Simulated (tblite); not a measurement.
# IPEA1-xTB run of C2H2N2Si (Si(CN)2H2)

What is the energy change on altering one bond length of C2H2N2Si (Si(CN)2H2) at IPEA1-xTB? 

The calculation is run with tblite 0.8.0.

19 further runs of the same task are left out: 19 set aside as unsound or not needed.

## Step 1: The molecule

C2H2N2Si: 7 atoms, total charge 0, spin state singlet. SMILES: `[H][Si]([H])(C#N)C#N`. The shape is that of a GFN2-xTB optimisation.

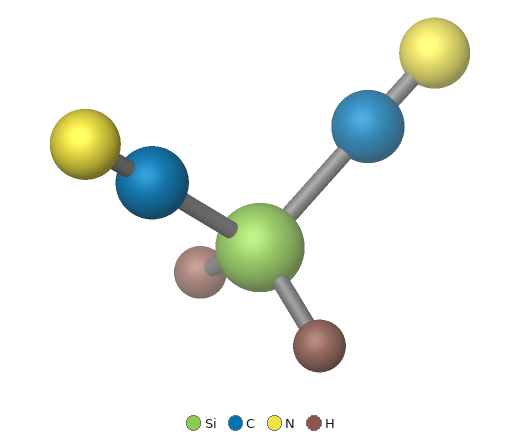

Viewed from a chosen angle; silicon green, carbon blue, nitrogen yellow, hydrogen brown.

## Step 2: Energy and gradient at IPEA1-xTB

File calc.py:

```python
# IPEA1-xTB energy and gradient
import json
import numpy as np
from tblite.interface import Calculator

symbols = ["Si", "C", "N", "C", "N", "H", "H"]
numbers = np.array([14, 6, 7, 6, 7, 1, 1])
positions = np.array([  # bohr
    [-0.988365, 0.022185, -0.696723],
    [-0.797786, -0.016743, 2.827446],
    [-0.713447, -0.038002, 4.988669],
    [2.391751, -0.024321, -1.705478],
    [4.455181, -0.046752, -2.354693],
    [-2.132745, 2.401747, -1.504940],
    [-2.214627, -2.298096, -1.554262],
])

tb = Calculator("IPEA1-xTB", numbers, positions, charge=0, uhf=0)
tb.set("verbosity", 0)
tb.set("accuracy", 0.1)
tb.add("spin-polarization", 1.0)
sp = tb.singlepoint()

print(f"E(total): {sp.get('energy') * 27.211386:.8f} eV")
eps = np.atleast_2d(sp.get("orbital-energies")) * 27.211386
occ = np.atleast_2d(sp.get("orbital-occupations"))
filled = occ.sum(axis=0) if eps.shape[0] == 1 else occ[0]
homo = np.nonzero(filled > 0.5)[0].max()
print("  MO   occupation   energy/eV")
for i in range(max(0, homo - 4), min(eps.shape[1], homo + 5)):
    print(f"{i + 1:4d} {filled[i]:10.4f} {eps[0, i]:12.4f}")
mu = sp.get("dipole") * 2.541746
print(f"|mu|: {np.linalg.norm(mu):.4f} D, components " + " ".join(f"{c:.4f}" for c in mu))
q = sp.get("charges")
g = sp.get("gradient")
print("atom     charge      dE/dx        dE/dy        dE/dz   (Eh/bohr)")
for i, s in enumerate(symbols):
    print(f"{s:<2}{i + 1:<3} {q[i]:9.4f} {g[i, 0]:12.7f} {g[i, 1]:12.7f} {g[i, 2]:12.7f}")
print(f"gradient norm {np.linalg.norm(g):.6f} Eh/bohr")
out = {k: np.asarray(sp.get(k)).tolist() for k in ("energy", "gradient", "charges", "dipole", "orbital-energies", "orbital-occupations")}
out.update(symbols=symbols, positions=(positions * 0.529177210903).tolist())
json.dump(out, open("results.json", "w"))
```

Run with:

```sh
$ python calc.py
```

The program printed:

```text
E(total): -417.21828093 eV
  MO   occupation   energy/eV
   8     1.0000     -15.2544
   9     1.0000     -15.1465
  10     1.0000     -13.7582
  11     1.0000     -13.6872
  12     1.0000     -13.6357
  13     0.0000      -8.0159
  14     0.0000      -7.9167
  15     0.0000      -7.2617
  16     0.0000      -7.1891
|mu|: 4.4634 D, components -3.6460 0.0791 -2.5733
atom     charge      dE/dx        dE/dy        dE/dz   (Eh/bohr)
Si1      0.2611    0.0015277   -0.0000896    0.0006767
C 2      0.0921    0.0028378   -0.0003623    0.0313674
N 3     -0.2014   -0.0006803    0.0002294   -0.0219026
C 4      0.0922    0.0297476   -0.0004431   -0.0076684
N 5     -0.2013   -0.0204462    0.0002705    0.0066185
H 6     -0.0214   -0.0062572    0.0146201   -0.0044010
H 7     -0.0214   -0.0067295   -0.0142251   -0.0046905
gradient norm 0.058506 Eh/bohr
```

Run time: 0.2 s. Hardware: 1 thread of Intel Xeon at 2.70GHz, shared host.

## Step 3: The distorted shape at the same level

File xtb_job.py:

```python
# IPEA1-xTB energy and gradient with ASE
import json
import numpy as np
from ase import Atoms
from ase.units import Bohr
from tblite.ase import TBLite
from ase.units import Debye

system = Atoms(["Si", "C", "N", "C", "N", "H", "H"], positions=Bohr * np.array([
    [-1.495350, 0.029160, -0.545420],
    [-1.304771, -0.009768, 2.978749],
    [-1.220432, -0.031027, 5.139972],
    [2.391751, -0.024321, -1.705478],
    [4.455181, -0.046752, -2.354693],
    [-2.639730, 2.408722, -1.353637],
    [-2.721612, -2.291121, -1.402959],
]))
start = system.get_positions()

system.calc = TBLite(method="IPEA1-xTB", accuracy=0.1, spin_polarization=1.0, verbosity=0)
print(f"E: {system.get_potential_energy():.6f} eV")
print(f"Dipole: {np.linalg.norm(system.get_dipole_moment()) / Debye:.4f} D")
print("Charges:", np.round(system.get_charges(), 4))
print("Forces (eV/angstrom):")
for a, F in zip(system, system.get_forces()):
    print(f"{a.symbol:<2} {F[0]:11.6f} {F[1]:11.6f} {F[2]:11.6f}")
json.dump(dict(energy=system.get_potential_energy(), forces=system.get_forces().tolist(), dipole=system.get_dipole_moment().tolist(), charges=system.get_charges().tolist(),
               symbols=system.get_chemical_symbols(), start=start.tolist(), final=system.positions.tolist()), open("results.json", "w"))
```

Run with:

```sh
$ python xtb_job.py
```

The program printed:

```text
E: -416.510368 eV
Dipole: 5.1307 D
Charges: [ 0.2928  0.094  -0.1974  0.0748 -0.2273 -0.0185 -0.0184]
Forces (eV/angstrom):
Si    2.713008   -0.033683   -0.847509
C     0.030009    0.016994   -1.748194
N     0.000987   -0.011295    1.134421
C    -4.016567    0.059081    1.151703
N     0.270976   -0.005670   -0.089994
H     0.488302   -0.772256    0.192180
H     0.513285    0.746830    0.207393
```

Run time: 0.35 s. Hardware: 1 thread of Intel Xeon at 2.70GHz, shared host.

## Step 4: What came out

At IPEA1-xTB:

| quantity | value |
| --- | --- |
| first shape: total energy | -15.33249 Eh |
| first shape: dipole moment | 4.46 D |
| first shape: HOMO energy | -13.64 eV |
| first shape: LUMO energy | -8.02 eV |
| first shape: HOMO–LUMO gap | 5.62 eV |
| first shape: largest force on an atom | 1.620 eV/Å |
| distorted shape: total energy | -15.30647 Eh |
| distorted shape: dipole moment | 5.13 D |
| distorted shape: largest force on an atom | 4.179 eV/Å |
| energy change with the Si1–C4 bond stretched from 1.867 to 2.147 Å | 0.708 eV |

**Reading.** With the Si1–C4 bond stretched from 1.867 to 2.147 Å the energy rises by 0.71 eV (68.3 kJ/mol). The first shape isn't relaxed at this level, so the change isn't measured from a minimum. The largest force (first shape) is 1.62 eV/Å: the shape isn't a stationary point for this species at this level. Mulliken charges (first shape) run from -0.20 on N3 to +0.26 on Si1. Mulliken charges (distorted shape) run from -0.23 on N5 to +0.29 on Si1.
